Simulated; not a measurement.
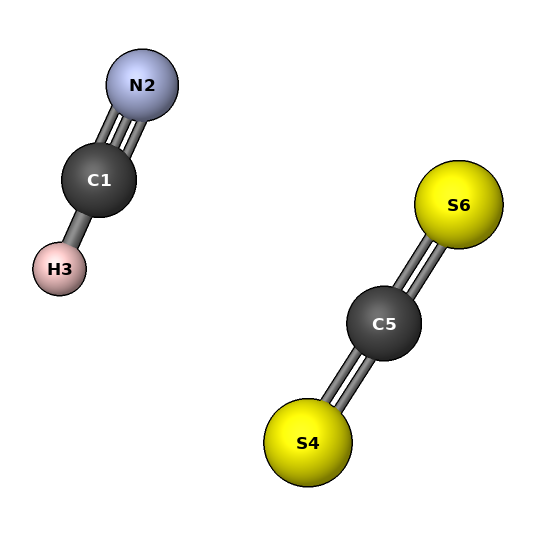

The questions are on Mulliken charges. Computed geometry: PBE0-D4/def2-TZVP optimisation. No frequency run is at hand to confirm it as a minimum. Properties computed with RKS PBE0-D4/def2-TZVP.

List the Mulliken charges.

| atom | value (e) |
| --- | --- |
| C1 | −0.19 |
| N2 | −0.02 |
| H3 | 0.20 |
| S4 | −0.10 |
| C5 | 0.13 |
| S6 | −0.02 |

Mulliken values depend strongly on the basis set and can even reverse the polarity of a bond.

Timing: the PBE0-D4/def2-TZVP relaxation behind this (6 atoms in its input) took 20 s of wall time on 4 threads of Arm Neoverse V2. The host was shared, and the program was a development build.
